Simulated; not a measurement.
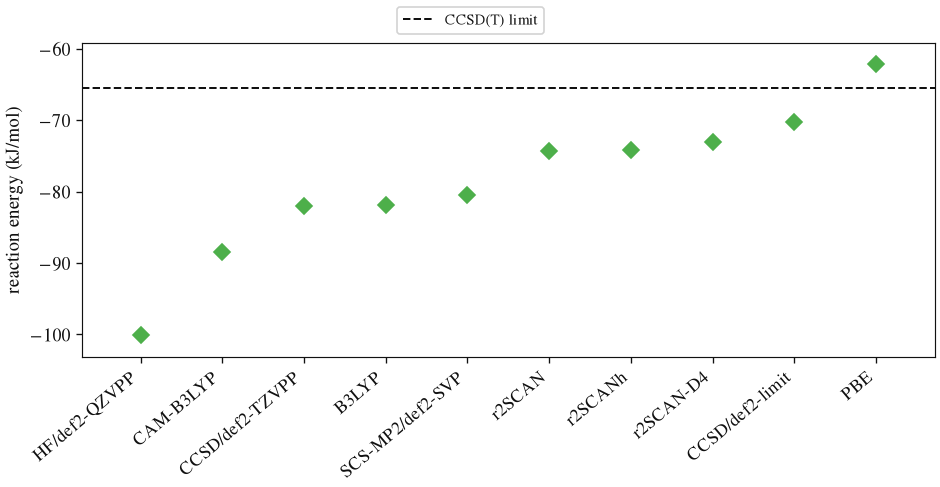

Electronic reaction energy of SiI₂F₂ (F[Si](F)(I)I) + HF (F) → SiIF₃ (F[Si](F)(F)I) + HI (I) (SMILES in brackets) at several levels (functionals in def2-TZVPP unless a basis is named), isolated molecules at PBE0-D4 triple-zeta geometries, minima by their frequencies, no zero-point or thermal terms. The line is frozen-core CCSD(T) at the basis limit (MP2 extrapolated from triple and quadruple zeta, plus CCSD(T) less MP2 in a smaller set). No dispersion term is added to CAM-B3LYP, B3LYP, r2SCAN, r2SCANh and PBE. The distance of CCSD/def2-TZVPP and SCS-MP2/def2-SVP to the limit includes basis error. Core potentials past Kr. The limit lies 11.8 kJ/mol from CCSD(T)/def2-TZVPP, so the line itself is uncertain by a part of that.

**What range do the values span, the line included?**

From −100.1 kJ/mol (HF/def2-QZVPP) to −62.2 kJ/mol (PBE).

**Give the values.**

```tsv
level	kJ/mol	less CCSD(T) limit
HF/def2-QZVPP	−100.1	−34.6
CAM-B3LYP	−88.5	−23.0
CCSD/def2-TZVPP	−82.0	−16.5
B3LYP	−81.9	−16.4
SCS-MP2/def2-SVP	−80.5	−14.9
r2SCAN	−74.3	−8.8
r2SCANh	−74.1	−8.6
r2SCAN-D4	−73.0	−7.5
CCSD/def2-limit	−70.2	−4.7
PBE	−62.2	3.3
CCSD(T) limit	−65.5	0.0
```

Note: outer-core shells are correlated without core-valence functions, which makes the correlated values less sure; spin-orbit coupling is left out, and with I it can shift these values.
